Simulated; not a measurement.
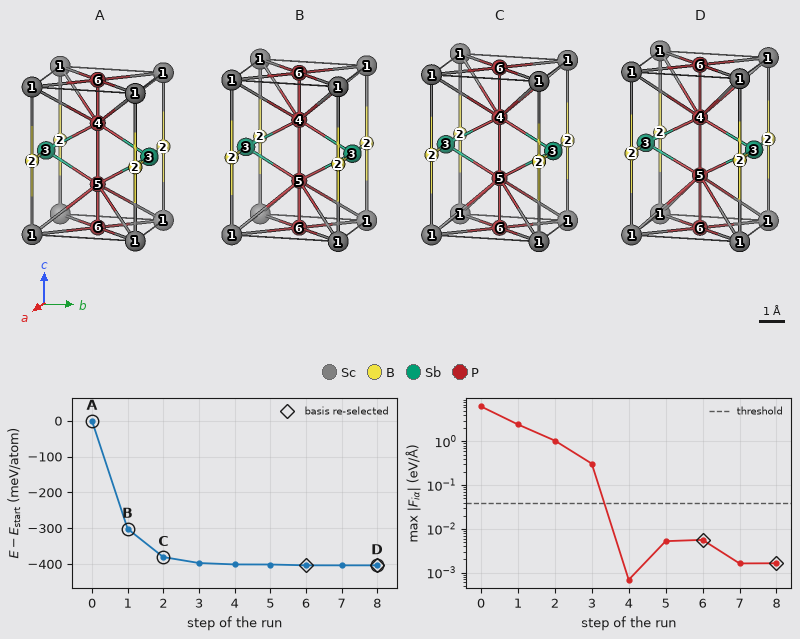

Frames of a relaxation of a crystal of ScBSbP₃ (a generated structure, set up in Pmmm) (coarse preliminary run), marked on the history of the run. The picture is a ball-and-stick view of the cell of the calculation, seen slightly off an axis.

All numbers below come from DFT PBE, scalar-relativistic, plane waves, PAW. (plane-wave cutoff 420 eV; k-point mesh 4 × 4 × 4; occupations gaussian; smearing width 0.1 eV; no spin polarisation; cell and atoms relaxed; force threshold 0.04 eV/Å; at most 70 steps)

Question: Describe the path.

Answer: The largest moves relative to the cell, 0.20 Å, are those of P4 and P5. P4 goes along −c. B and Sb and Sc stay in place. The drawn cell changes as follows: a 4.145 → 4.220 Å (+1.8 %), b 4.427 → 4.641 Å (+4.8 %), c 6.225 → 6.877 Å (+10.5 %); the volume changes by +17.9 %. Near-neighbour distances that change, for instance: P4–P6 1.825 → 2.212 Å, Sc1–B2 3.113 → 3.438 Å, Sc1–P4 3.539 → 3.838 Å, P4–P5 2.575 → 2.452 Å. Bond angles that change, for instance: P4–Sb3–P4 119.6° → 124.3°, Sb3–P4–Sb3 119.6° → 124.3°, P4–Sb3–P5 60.4° → 55.7°. The space group stays Pmmm (No. 47). The energy falls by 404 meV per atom in 6 accepted moves (8 points after the start). The largest force component goes from 6.3 to 0.0016 eV/Å. The pressure goes from 21.42 to 0.00 GPa. The SCF was repeated twice at an unchanged geometry on a basis and grid sized afresh for the cell, which shifted the energy by 2.3 meV per atom at most. Energy changes below include the shifts from bases selected anew. From step 0 to 1: P atoms move most (0.07 Å), volume +9.6 %, energy −302 meV per atom. From step 1 to 2: P atoms move most (0.04 Å), volume +4.9 %, energy −78.8 meV per atom. From step 2 to 8: P atoms move most (0.08 Å), volume +2.6 %, energy −23.2 meV per atom.

Limits of the set-up: the k-point mesh may be coarse for a cell with partly filled bands.

The PBE cell relaxation behind this (6 atoms in its input) took 2.1 min of wall time on one thread of Intel Xeon at 2.5 GHz (Skylake/Cascade Lake), with a peak memory of 0.48 GiB. Launch command: `dft run input.yaml --threads 1 --pin off --max-ram 2560MiB --backend cpu --events-out ev --progress --plain --runs-dir out`. The host was shared, so the time is rough. The program was a development build.
